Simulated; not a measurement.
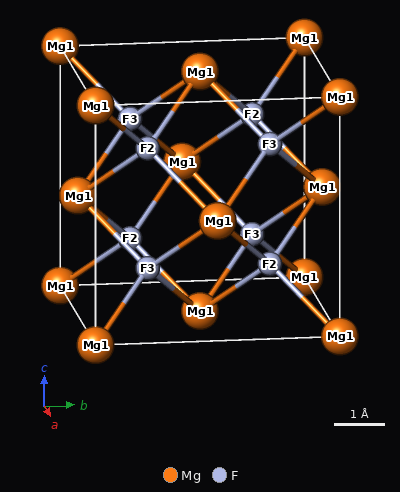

The input geometry (ball-and-stick view of the cell 4 times as large as that of the calculation, set on its symmetry axes, seen at an oblique angle; atoms are numbered from 1 in the order of the input). Near neighbours in the crystal (not all of them lie inside the picture): Mg has 8 F at 2.16 Å; F has 4 Mg at 2.16 Å.

**Run report: MgF2, single-point calculation**

The run: single-point calculation of MgF2 (Fm-3m, 3 atoms in the cell). Method and program: DFT, PBE, norm-conserving pseudopotentials, the program's default files, scalar-relativistic, no spin polarisation.

It belongs to a series of runs on one base structure; here: volume scaled by 1, norm-conserving files. Figures and captions count atoms from 1; the log counts them from 0 in places.

## The input
```yaml
crystal:
  lattice:
    - [0.0, 2.4994111199, 2.4994111199]
    - [2.4994111199, 0.0, 2.4994111199]
    - [2.4994111199, 2.4994111199, 0.0]
  atoms:
    - { symbol: Mg, position: [0.0, 0.0, 0.0] }
    - { symbol: F, position: [0.25, 0.25, 0.25] }
    - { symbol: F, position: [0.75, 0.75, 0.75] }
kpoints:
  mp_grid: { grid: [11, 11, 11] }
scf:
  occupations: { method: fermi_dirac, width: 0.08 }
hamiltonian:
  xc: pbe
  pseudopotentials: { kind: nc }
output:
  forces: true
  stress: true
  eigenvalues: true
```

Launch command:
```bash
dft run input.yaml --threads 1 --pin off --max-ram 3072MiB --backend cpu --events-out ev --progress --plain --runs-dir out
```

## The program's output
```
Engine: dft, x86_64-unknown-linux-gnu
Pseudopotentials: kind: nc
Pseudopotential: Mg, nc, valence charge 10, recommended cutoff 1142.878222 eV (normal), Mg.nc.paw
Pseudopotential: F, nc, valence charge 7, recommended cutoff 1320 eV (normal), F.nc.paw
Functional definition: PBE
  parameter kappa = 0.804
  parameter beta = 0.06672455060314922
  exchange = pbe_x(kappa = kappa, mu = beta*pi^2/3)
  correlation = pbe_c(beta = beta)
Crystal: 3 atoms, lattice volume = 31.228 Å³
Basis set: ecut = 1320 eV, 3479 PW (Γ), exchange–correlation on 90×90×90 points (8 copies of the dense FFT grid, shifted against one another)
Bands: 16, of which v1, the nominal top of the filled ones, is band 12 counted from 1 (11 counted from 0)
Symmetry: 48 space group operations
Space group: Fm-3m (ITA 225), of the structure as read, at distance tolerance 3.1e-5 Å
k-points: 56 of 1331
Non-local potential: Mg, projectors of the file, l = 0: 2, l = 1: 2
Non-local potential: F, projectors of the file, l = 0: 2, l = 1: 2, l = 2: 1
Initial density: superposition of atomic densities (chi_scale 0.1, normalization cell, long waves kept (reshape's long-wave potential 0.00 eV rms))
Initial wavefunctions: pseudopotential atomic-orbital guess
Functional: x = pbe(κ = 0.804, μ = 0.2195149727645171), c = pbe(β = 0.06672455060314922)
SCF iter   1: F=—  HF=-2989.700333 eV  |F-HF|=—  |Δ(HF+E_count)|=         —  Δρ=1.39e-1  dr2=3.26e0  ethr=3.10e-3  ⟨swp⟩=6.4  Hψ=5342  notcnv=0
preconditioner: auto → none  [insulator: Δε(μ)=4.741 eV  Ē_g=18.683 eV  σ=0.080 eV  W_gap=1.00  n_scr=14 (ndim 8)  ℏωp=26.6 eV  f_vac=0.010  D(μ)=0.00/eV (n_scr^D=0)  ε∞_Penn≈3.0]
SCF iter   2: F=—  HF=-2988.130301 eV  |F-HF|=—  |Δ(HF+E_count)|=    1.57e0  Δρ=4.65e-2  dr2=4.12e-1  ethr=3.10e-3  ⟨swp⟩=3.1  Hψ=2468  notcnv=0
SCF iter   3: F=—  HF=-2987.999795 eV  |F-HF|=—  |Δ(HF+E_count)|=   1.31e-1  Δρ=2.05e-2  dr2=5.28e-2  ethr=1.72e-3  ⟨swp⟩=3.1  Hψ=1731  notcnv=0
SCF iter   4: F=—  HF=-2987.990362 eV  |F-HF|=—  |Δ(HF+E_count)|=   9.43e-3  Δρ=7.18e-3  dr2=3.86e-3  ethr=2.20e-4  ⟨swp⟩=2.8  Hψ=1674  notcnv=0
SCF iter   5: F=—  HF=-2987.991692 eV  |F-HF|=—  |Δ(HF+E_count)|=   1.33e-3  Δρ=4.85e-4  dr2=3.07e-5  ethr=1.61e-5  ⟨swp⟩=2.3  Hψ=1649  notcnv=0
SCF iter   6: F=—  HF=-2987.991733 eV  |F-HF|=—  |Δ(HF+E_count)|=   4.13e-5  Δρ=1.17e-4  dr2=1.30e-6  ethr=1.28e-7  ⟨swp⟩=2.4  Hψ=1594  notcnv=0
SCF iter   7: F=-2987.991733 eV  HF=-2987.991733 eV  |F-HF|=1.16e-8  |Δ(HF+E_count)|=   3.41e-7  Δρ=1.95e-5  dr2=2.82e-8  ethr=4.17e-10  ⟨swp⟩=8.1  Hψ=5033  notcnv=0
SCF 1 converged in 7 iterations: F = -2987.991733 eV  dr2 = 2.82e-8
```

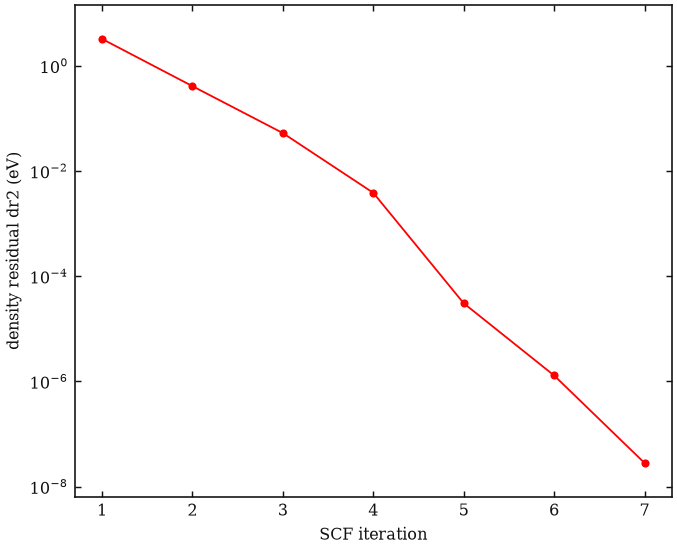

Convergence of the self-consistent field: density residual dr2 against the SCF iteration. The residual falls at every step.

```
SCF converged after 7 iterations
Free energy (F): -2987.991733 eV
Harris-Foulkes:  -2987.991733 eV  (|F-HF|=1.16e-8)
Internal energy: -2987.991733 eV  (E = F + TS)
E sigma→0 (E₀):  -2987.991733 eV
Fermi energy:    6.898922 eV
--- Per-component energies (eV) ---
  E_band       = -392.792663
  E_kinetic    = 1880.468558
  E_local      = -2748.947219  (includes V_loc(G=0)·N_el)
  E_nonlocal   = -697.157802
  E_hartree    = 901.257016
  E_xc         = -538.876256
  E_vxc        = -629.664547  (∫ρ·V_xc dr)
  E_ewald      = -1784.736030
  E_smearing   = -0.000000  (= −TS)
  E_closure    = 0.000000  (closes the sum)
  Σ components = -2987.991733   (vs F -2987.991733, Δ=0.00e0)
--- Forces (eV/Å), atoms counted from 1 ---
  atom   1  Mg    -0.00000000    -0.00000000     0.00000000
  atom   2  F      0.00000000     0.00000000     0.00000000
  atom   3  F      0.00000000     0.00000000     0.00000000
  max |Σ_I F_I| component: 4.34e-19 eV/Å
--- Stress (GPa, compression-positive) ---
        0.141023       0.000000      -0.000000
        0.000000       0.141023       0.000000
        0.000000      -0.000000       0.141023
  P = ⅓ Tr σ = 0.1410 GPa (1.410 kbar)
--- Band table (eV; the first three rows and the last of 56) ---
  k-point 0: bands = ["-68.3339", "-35.0737", "-35.0737", "-35.0737", "-17.5559", "-15.7827", "1.0978", "1.0978", "1.0978", "3.0238", "3.0238", "3.0238", "9.8210", "18.4135", "18.4135", "18.4135"]
  k-point 1: bands = ["-68.3338", "-35.0750", "-35.0739", "-35.0739", "-17.5154", "-15.8164", "1.0969", "1.1227", "1.1227", "2.8632", "2.9663", "2.9663", "10.1139", "18.1183", "18.5482", "18.5482"]
  k-point 2: bands = ["-68.3336", "-35.0785", "-35.0743", "-35.0743", "-17.3986", "-15.9148", "1.0935", "1.1983", "1.1983", "2.4733", "2.8045", "2.8045", "10.8918", "17.4812", "18.9361", "18.9361"]
  k-point 55: bands = ["-68.3329", "-35.0853", "-35.0840", "-35.0784", "-16.6010", "-16.5499", "-0.2883", "-0.0527", "1.5358", "1.9686", "3.3892", "3.5175", "15.6645", "16.1195", "17.5630", "18.2882"]
```

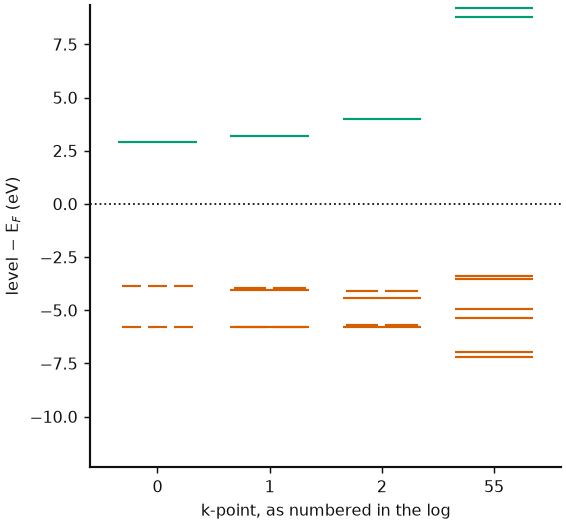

Kohn–Sham levels near the Fermi level (dotted) at the few k-points that the log prints; levels within 0.02 eV of each other stand side by side. Among these points the highest filled and lowest empty levels are 6.30 eV apart; the gap on the full mesh, 6.18 eV, has an edge at a point that isn't printed.

## Results in brief

| quantity | value |
| --- | --- |
| outcome | converged |
| space group (tolerance 0.01 Å) | Fm-3m (225) |
| electrons treated | 24 |
| free energy | −2987.9917 eV |
| Fermi energy | 6.899 eV |
| gap on the k-point mesh | 6.18 eV |
| pressure | 0.14 GPa |
| largest force (length of the vector) | under 0.001 eV/Å |
| hardware | 1 thread of Intel Xeon (Sapphire Rapids), 64 GiB of memory available, shared host |
| wall time | 4.7 s |
| peak memory | 0.41 GiB |
